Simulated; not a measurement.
**WSe3: a changed input and its effect**

System: WSe3 (4 atoms in the cell).
Method of run 1: DFT PBE, scalar-relativistic, plane waves, PAW, spin-polarised.

The structure was made by swapping elements on the sites of another compound; it need not be a known phase. Text and figures count atoms from 1; the logs count them from 0 in places.

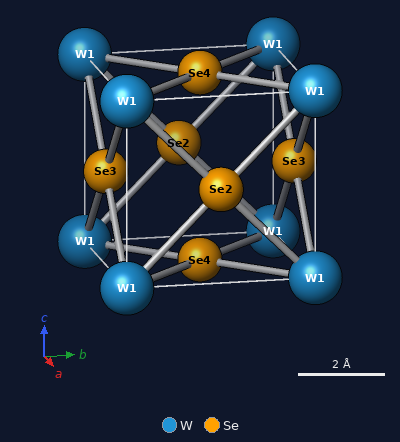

Fig. 1: The structure as given in the input (ball-and-stick view of the cell of the calculation, seen slightly off an axis; atoms are numbered from 1 in the order of the input).

### Input, run 1
```yaml
crystal:
  lattice:
    - [4.518462273, 0.0, 0.0]
    - [0.0, 4.518462273, 0.0]
    - [0.0, 0.0, 4.518462273]
  atoms:
    - { symbol: W, position: [0.0, 0.0, 0.0] }
    - { symbol: Se, position: [0.0, 0.5, 0.5] }
    - { symbol: Se, position: [0.5, 0.0, 0.5] }
    - { symbol: Se, position: [0.5, 0.5, 0.0] }
basis:
  ecutwfc: 420
kpoints:
  mp_grid: { grid: [4, 4, 4] }
hamiltonian:
  xc: pbe
scf:
  occupations: { method: gaussian, width: 0.1 }
  lower_state_search: "off"
output:
  forces: true
  stress: true
  eigenvalues: true
  populations: true
magnetization:
  spin_polarized: true
```

Command:
```bash
dft run input.yaml --threads 1 --pin off --max-ram 2560MiB --backend cpu --events-out ev --progress --plain --runs-dir out
```

Hardware: 1 thread of Arm Neoverse V1, 24 GiB of memory available, shared host.

### Output, shortened to warnings, some set-up lines, iterations and results (run 1)
```
Basis set: ecut = 420 eV, 1839 PW (Γ), exchange–correlation on 64×64×64 points (8 copies of the dense FFT grid, shifted against one another)
Symmetry: 48 space group operations
k-points: 10 of 64
Initial density: superposition of atomic densities (chi_scale 0.1, normalization cell, long waves kept (reshape's long-wave potential 0.00 eV rms))
[...]
SCF iter   1: F=—  HF=-26786.697558 eV  |F-HF|=—  |Δ(HF+E_count)|=         —  Δρ=1.37e-2 (↑1.37e-2 ↓1.37e-2)  dr2=1.61e0  dr2_m=0.00e0  M=0.000 μB ∫|m|=0.000 μB  β_m=0.30  …
SCF iter   2: F=—  HF=-26782.254343 eV  |F-HF|=—  |Δ(HF+E_count)|=    4.44e0  Δρ=5.90e-2 (↑5.70e-2 ↓5.90e-2)  dr2=6.59e-2  dr2_m=2.83e0  M=6.813 μB ∫|m|=6.918 μB  …
SCF iter   3: F=—  HF=-26786.203158 eV  |F-HF|=—  |Δ(HF+E_count)|=         —  Δρ=2.20e-2 (↑2.20e-2 ↓2.17e-2)  dr2=2.52e-1  dr2_m=3.77e-1  M=3.954 μB ∫|m|=4.008 μB  β_m=0.30  …
SCF iter   4: F=—  HF=-26786.393030 eV  |F-HF|=—  |Δ(HF+E_count)|=   1.90e-1  Δρ=1.74e-2 (↑1.74e-2 ↓1.68e-2)  dr2=6.43e-2  dr2_m=2.34e-1  M=3.754 μB ∫|m|=3.849 μB  β_m=0.65  …
SCF iter   5: F=—  HF=-26786.764385 eV  |F-HF|=—  |Δ(HF+E_count)|=   3.71e-1  Δρ=6.35e-3 (↑5.48e-3 ↓6.35e-3)  dr2=3.04e-2  dr2_m=2.68e-2  M=3.061 μB ∫|m|=3.565 μB  β_m=0.71  …
SCF iter   6: F=—  HF=-26786.805722 eV  |F-HF|=—  |Δ(HF+E_count)|=   4.13e-2  Δρ=4.35e-3 (↑4.35e-3 ↓1.20e-3)  dr2=3.81e-2  dr2_m=5.73e-3  M=2.992 μB ∫|m|=3.686 μB  β_m=0.85  …
SCF iter   7: F=—  HF=-26786.806930 eV  |F-HF|=—  |Δ(HF+E_count)|=   1.21e-3  Δρ=9.25e-4 (↑9.25e-4 ↓7.51e-4)  dr2=4.01e-4  dr2_m=5.39e-4  M=3.020 μB ∫|m|=3.700 μB  β_m=0.84  …
SCF iter   8: F=—  HF=-26786.807462 eV  |F-HF|=—  |Δ(HF+E_count)|=   5.32e-4  Δρ=4.05e-4 (↑2.75e-4 ↓4.05e-4)  dr2=1.11e-4  dr2_m=8.26e-5  M=3.024 μB ∫|m|=3.719 μB  β_m=0.89  …
SCF iter   9: F=—  HF=-26786.807599 eV  |F-HF|=—  |Δ(HF+E_count)|=   1.37e-4  Δρ=1.84e-4 (↑1.17e-4 ↓1.84e-4)  dr2=3.63e-5  dr2_m=1.51e-5  M=3.025 μB ∫|m|=3.732 μB  β_m=0.92  …
SCF iter  10: F=—  HF=-26786.807628 eV  |F-HF|=—  |Δ(HF+E_count)|=   2.90e-5  Δρ=4.57e-5 (↑4.57e-5 ↓2.73e-5)  dr2=3.55e-6  dr2_m=8.22e-7  M=3.024 μB ∫|m|=3.740 μB  β_m=0.96  …
SCF iter  11: F=—  HF=-26786.807630 eV  |F-HF|=—  |Δ(HF+E_count)|=   1.70e-6  Δρ=5.79e-6 (↑5.37e-6 ↓5.79e-6)  dr2=1.75e-7  dr2_m=2.55e-9  M=3.025 μB ∫|m|=3.741 μB  β_m=0.98  …
SCF iter  12: F=-26786.807630 eV  HF=-26786.807630 eV  |F-HF|=4.11e-9  |Δ(HF+E_count)|=   9.76e-8  Δρ=1.94e-6 (↑1.94e-6 ↓1.91e-6)  dr2=1.54e-8  dr2_m=1.16e-9  M=3.025 μB …
SCF 1 converged in 12 iterations: F = -26786.807630 eV  dr2 = 1.54e-8
SCF converged after 12 iterations
Magnetization: 3.0247 μB (32.5123 up, 29.4877 down)
Absolute magnetization: 3.7414 μB (∫|ρ↑−ρ↓|, with the PAW one-centre terms)
Spin contamination: 0.2296 ħ² per cell (⟨S²⟩ above its minimum at these occupations)
Per-site moments (μB) at R_I (Å): [(2.6531218374965397, 1.317952066931726), (-0.05073069313250288, 1.317952066931726), (-0.05073069313250236, 1.317952066931726), (-0.05073069313250267, 1.317952066931726)]
Free energy (F): -26786.807630 eV
Harris-Foulkes:  -26786.807630 eV  (|F-HF|=4.11e-9)
Internal energy: -26786.794545 eV  (E = F + TS)
E sigma→0 (E₀):  -26786.801088 eV
Entropy (-TS):   -0.013085 eV (-3.271 meV/atom)
Fermi energy:    10.925675 eV
--- Per-component energies (eV) ---
  E_band       = -1285.566063
  E_kinetic    = 790.255290
  E_local      = -7492.078490  (includes V_loc(G=0)·N_el)
  E_nonlocal   = -1778.432196
  E_hartree    = 3596.260316
  E_xc         = -571.102072
  E_vxc        = -522.228483  (∫ρ·V_xc dr)
  E_paw        = -14300.210734  (= ΣΔE_a)
  E_vpaw       = 524.398876  (= ΣTr[D̂ρ^β])
  E_aug_tail   = -0.001900  (compensation charges beyond the density's cutoff)
  E_ewald      = -7031.484758
  E_smearing   = -0.013085  (= −TS)
  E_closure    = 0.000000  (closes the sum)
  Σ components = -26786.807630   (vs F -26786.807630, Δ=0.00e0)
--- Forces (eV/Å), atoms counted from 1 ---
  atom   1  W     -0.00000000     0.00000000     0.00000000
  atom   2  Se     0.00000000    -0.00000000     0.00000000
  atom   3  Se     0.00000000     0.00000000    -0.00000000
  atom   4  Se    -0.00000000    -0.00000000     0.00000000
  max |Σ_I F_I| component: 5.26e-30 eV/Å
--- Stress (GPa, compression-positive) ---
      -10.157292      -0.000000       0.000000
        0.000000     -10.157292       0.000000
        0.000000       0.000000     -10.157292
  P = ⅓ Tr σ = -10.1573 GPa (-101.573 kbar)
--- Löwdin populations: 4 sites ---
  site symbol       q [e]    m [muB]
     0      W     13.3707     3.1896
     1     Se     16.1388    -0.0775
     2     Se     16.1388    -0.0775
     3     Se     16.1388    -0.0775
  spilling = 0.003432 (of n_electrons = 62.000000)
```

For run 2 the input was changed thus:
```diff
-  populations: true
-magnetization:
-  spin_polarized: true
```

Predict how the results change.

With the same functional and potentials, run 2 lies 63.6 meV per atom higher. The pressure goes from −10.16 to −14.11 GPa. The SCF takes 8 iterations against 12. On the same kind of shared host run 2 took about 0.35 times as long. The two runs start from different initial densities, which also moves the count.

### Output, shortened to warnings, some set-up lines, iterations and results (run 2)
```
Basis set: ecut = 420 eV, 1839 PW (Γ), exchange–correlation on 64×64×64 points (8 copies of the dense FFT grid, shifted against one another)
Symmetry: 48 space group operations
k-points: 10 of 64
Initial density: superposition of atomic densities (neutral atoms: chi_scale 0, normalization atom), corrected by the library's trained network
[...]
SCF iter   1: F=—  HF=-26786.583092 eV  |F-HF|=—  |Δ(HF+E_count)|=         —  Δρ=1.41e-2  dr2=4.98e-1  ethr=1.77e-3  ⟨swp⟩=5.5  Hψ=1448  notcnv=0
SCF iter   2: F=—  HF=-26786.559363 eV  |F-HF|=—  |Δ(HF+E_count)|=   2.37e-2  Δρ=6.64e-3  dr2=1.18e-1  ethr=8.03e-4  ⟨swp⟩=1.0  Hψ=460  notcnv=0
SCF iter   3: F=—  HF=-26786.553346 eV  |F-HF|=—  |Δ(HF+E_count)|=   6.02e-3  Δρ=1.19e-3  dr2=1.29e-3  ethr=1.90e-4  ⟨swp⟩=1.0  Hψ=371  notcnv=0
SCF iter   4: F=—  HF=-26786.553567 eV  |F-HF|=—  |Δ(HF+E_count)|=   2.21e-4  Δρ=8.54e-4  dr2=1.88e-3  ethr=2.07e-6  ⟨swp⟩=2.0  Hψ=452  notcnv=0
SCF iter   5: F=—  HF=-26786.553473 eV  |F-HF|=—  |Δ(HF+E_count)|=   9.45e-5  Δρ=1.66e-4  dr2=5.42e-5  ethr=2.07e-6  ⟨swp⟩=1.0  Hψ=371  notcnv=0
SCF iter   6: F=—  HF=-26786.553407 eV  |F-HF|=—  |Δ(HF+E_count)|=   6.54e-5  Δρ=7.92e-5  dr2=1.13e-5  ethr=8.74e-8  ⟨swp⟩=2.0  Hψ=530  notcnv=0
SCF iter   7: F=—  HF=-26786.553408 eV  |F-HF|=—  |Δ(HF+E_count)|=   1.13e-6  Δρ=1.63e-5  dr2=4.27e-7  ethr=1.83e-8  ⟨swp⟩=2.0  Hψ=387  notcnv=0
SCF iter   8: F=-26786.553408 eV  HF=-26786.553408 eV  |F-HF|=1.09e-8  |Δ(HF+E_count)|=   1.18e-8  Δρ=3.56e-6  dr2=2.08e-8  ethr=1.61e-10  ⟨swp⟩=7.5  Hψ=1432  notcnv=0
SCF 1 converged in 8 iterations: F = -26786.553408 eV  dr2 = 2.08e-8
SCF converged after 8 iterations
Free energy (F): -26786.553408 eV
Harris-Foulkes:  -26786.553408 eV  (|F-HF|=1.09e-8)
Internal energy: -26786.508910 eV  (E = F + TS)
E sigma→0 (E₀):  -26786.531159 eV
Entropy (-TS):   -0.044498 eV (-11.125 meV/atom)
Fermi energy:    10.858329 eV
--- Per-component energies (eV) ---
  E_band       = -1290.528988
  E_kinetic    = 785.760889
  E_local      = -7484.019423  (includes V_loc(G=0)·N_el)
  E_nonlocal   = -1778.242784
  E_hartree    = 3590.465602
  E_xc         = -568.875070
  E_vxc        = -519.285546  (∫ρ·V_xc dr)
  E_paw        = -14300.111465  (= ΣΔE_a)
  E_vpaw       = 524.326323  (= ΣTr[D̂ρ^β])
  E_aug_tail   = -0.001900  (compensation charges beyond the density's cutoff)
  E_ewald      = -7031.484758
  E_smearing   = -0.044498  (= −TS)
  E_closure    = 0.000000  (closes the sum)
  Σ components = -26786.553408   (vs F -26786.553408, Δ=0.00e0)
--- Forces (eV/Å), atoms counted from 1 ---
  atom   1  W     -0.00000000    -0.00000000     0.00000000
  atom   2  Se     0.00000000     0.00000000    -0.00000000
  atom   3  Se     0.00000000    -0.00000000    -0.00000000
  atom   4  Se     0.00000000    -0.00000000     0.00000000
  max |Σ_I F_I| component: 2.89e-29 eV/Å
--- Stress (GPa, compression-positive) ---
      -14.110632       0.000000       0.000000
       -0.000000     -14.110632       0.000000
        0.000000       0.000000     -14.110632
  P = ⅓ Tr σ = -14.1106 GPa (-141.106 kbar)
```

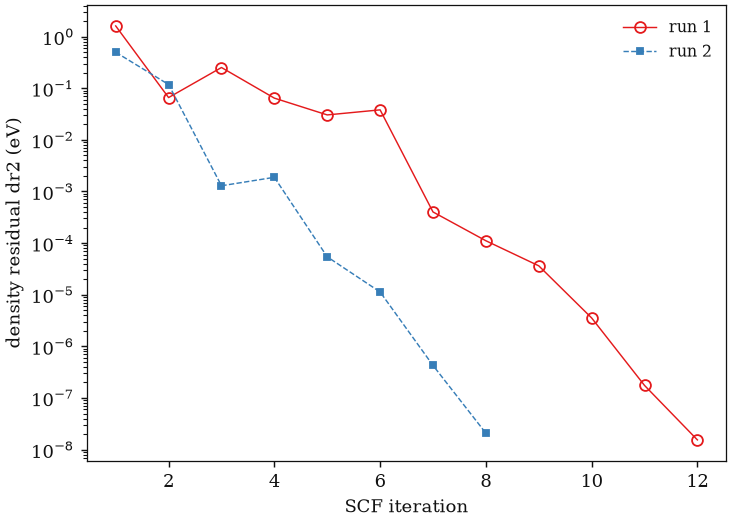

Fig. 2: Convergence of the two runs: density residual dr2 against the SCF iteration. Run 1 takes 12 iterations in all, and run 2 takes 8.

### The two runs side by side

| quantity | run 1 | run 2 |
| --- | --- | --- |
| outcome | converged | converged |
| free energy per atom (eV) | −6696.7019 | −6696.6384 |
| energy per atom, smearing taken to zero (eV) | −6696.7003 | −6696.6328 |
| gap on the mesh (eV) | 0.00 | 0.00 |
| net moment of the cell (μB) | 3.02 | – |
| absolute moment of the cell (μB) | 3.74 | – |
| pressure (GPa) | −10.16 | −14.11 |
| largest force (eV/Å) | 0.000 | 0.000 |
| SCF iterations | 12 | 8 |
| irreducible k-points | 10 | 10 |
| plane waves at Γ | 1839 | 1839 |
| wall time (shared host) | 6.8 s | 2.3 s |

For both runs: Spin–orbit coupling is left out, which matters for W. For run 1: Warnings: spin is on but no starting moments are given. The cell is under a tension of 10.2 GPa at this level, so it is not at its equilibrium volume. For run 2: The cell is under a tension of 14.1 GPa at this level, so it is not at its equilibrium volume.
